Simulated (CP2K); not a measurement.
# Chloroacetonitrile: bond lengths and angles

Chloroacetonitrile (C₂H₂ClN), its geometry optimised with PBE in CP2K. Hydrogen atoms carry no label.

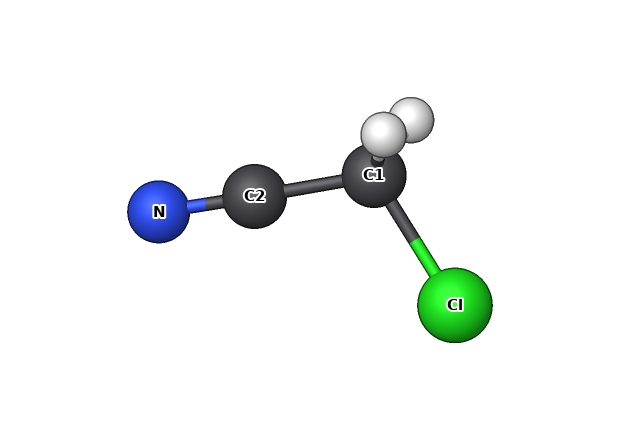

All atoms other than hydrogen lie in one plane, to within 0.01 Å. Among the bonds without hydrogen the shortest is a C–N bond with 1.164 Å, the longest a Cl–C bond with 1.800 Å.

| bond | length (Å) |
| --- | --- |
| Cl–C1 | 1.800 |
| C1–C2 | 1.455 |
| C2–N | 1.164 |

| angle | degrees |
| --- | --- |
| Cl–C1–C2 | 111.6 |
| C1–C2–N | 179.1 |

Cost of the run (CP2K, relaxation, PBE, C2H2ClN, 6 atoms, basis TZV2P-MOLOPT): 64 s of wall time on 2 threads of Intel Xeon Platinum 8559C (Emerald Rapids), shared host.
